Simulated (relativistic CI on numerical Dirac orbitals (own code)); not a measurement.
Relativistic CI calculation for Fe⁶⁺

Fe⁶⁺. Computed at this level: Dirac-Coulomb-Breit CI, KLI orbitals optimised for each configuration, model QED (radiative potential, 1s self-energy scaled to tabulated hydrogen-like ionisation energies), valence Slater integrals scaled by 0.85, one configuration in a parametric crystal field (relativistic CI on numerical Dirac orbitals, in-house).

### Input file
```
atom Fe  Z=26  charge=6  electrons=20
nucleus A=56  rms_radius_fm=3.7377
hamiltonian dirac-coulomb  breit=on  qed=on  c_scale=1
orbitals kli  potential=per-configuration
slater_scale 0.85
correlation none
mixing on
configurations
  [Ar] 3d2
end
crystal_field Oh 10Dq=52900
```

The program writes its results to a structured record and prints no log; tables and figures of this report are taken from that record.

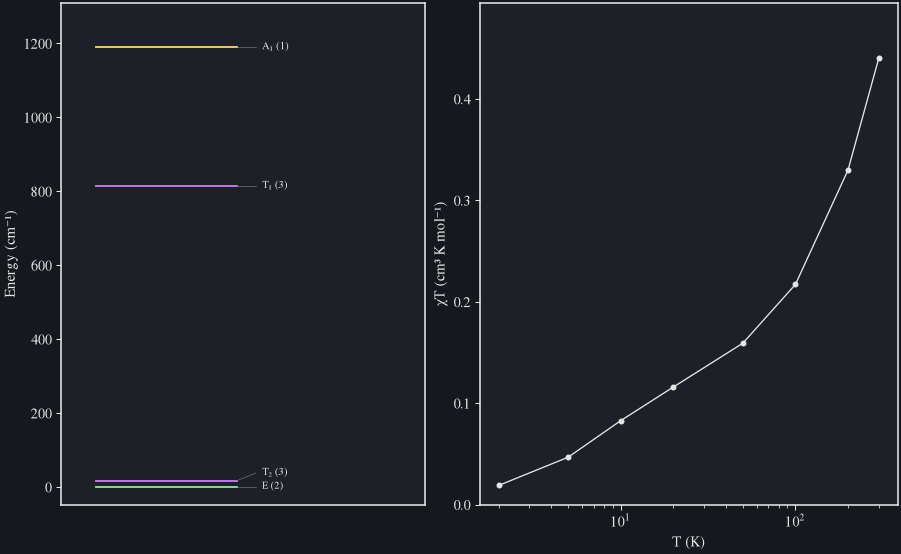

Fig. 1: Fe⁶⁺ (3d²) in a field of Oh symmetry with 10Dq = 52,900 cm⁻¹. Labels give the double-group representation and, in brackets, the degeneracy; the lowest 4 of 20 levels are drawn. One open-shell configuration in a parametric field without covalency; powder susceptibility by Van Vleck's formula. The ground level is E, a doublet, with total spin S = 1.00 (from expectation values). The next level lies at 17 cm⁻¹ (T₂). The field lowers the ground state by 38,400 cm⁻¹ against the free ion. χT is 0.0188 cm³ K mol⁻¹ at 2 K, 0.159 at 50 K and 0.440 at 300 K, an effective moment of 1.88 μB at room temperature.

### Results in brief

- outcome: converged
- levels computed: 20
- hardware: 1 CPU thread, shared host
